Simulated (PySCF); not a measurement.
```xyz
14

C     0.4788    2.7241    0.4151
C     0.0327    1.6320    0.1782
B    -0.4677    0.2276   -0.1172
O    -1.7535    0.0639   -0.4341
C    -2.3524   -1.1726   -0.7291
S     0.6749   -1.1950   -0.0511
C     2.2896   -0.4680    0.3882
H     0.8463    3.6874    0.6215
H    -2.4535   -1.7713    0.1801
H    -3.3393   -0.9695   -1.1457
H    -1.7525   -1.7375   -1.4481
H     2.5764   -0.8492    1.3635
H     2.2095    0.6132    0.4092
H     3.0101   -0.7856   -0.3590
```

Geometry: GFN2-xTB.

The calculation used PySCF 2.14.0, PBE0/def2-SVPD, SCF density, gas phase.

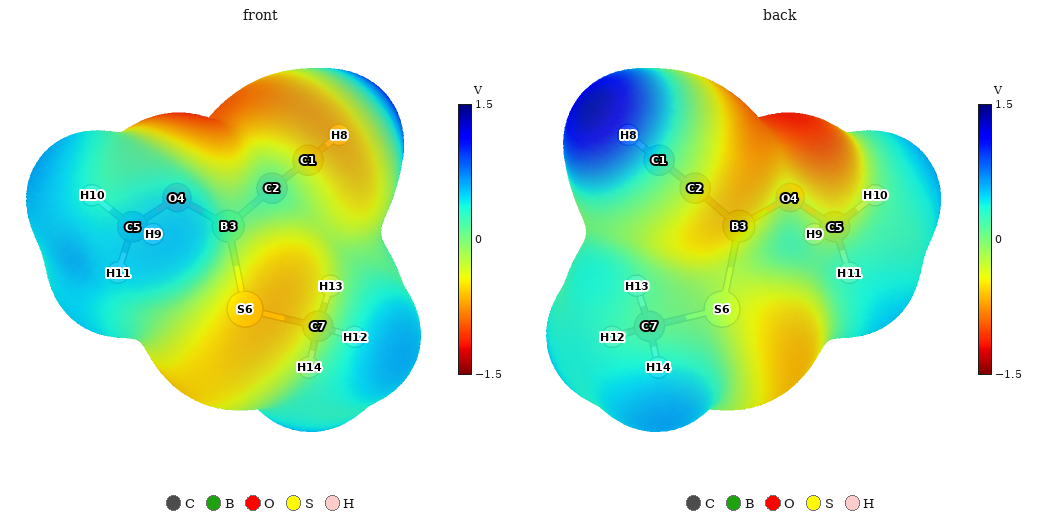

C₄H₇BOS (SMILES C#CB(OC)SC). The electrostatic potential painted on the density surface at 0.001 e/bohr³, seen from the front and from behind; the colour scale runs from red (negative) to blue (positive).

Q: Which sites attract a positive test charge, and which a negative one?

A: A positive charge is drawn to the negative regions and a negative charge to the positive ones. The most negative region (about −1.1 V, or −25 kcal/mol for a unit charge) lies over O4, the most positive (about +1.3 V, or +30 kcal/mol for a unit charge) over H8. O4 is a likely acceptor of a hydrogen bond.

Q: What dipole moment does the calculation give?

A: Its dipole moment is 0.77 D.

The TDDFT PBE0/def2-SVPD run behind this (14 atoms in its input) took 90 s of wall time on one thread of Intel Xeon at 2.5 GHz, with a peak memory of 0.82 GiB. The host was shared, so the time is rough.
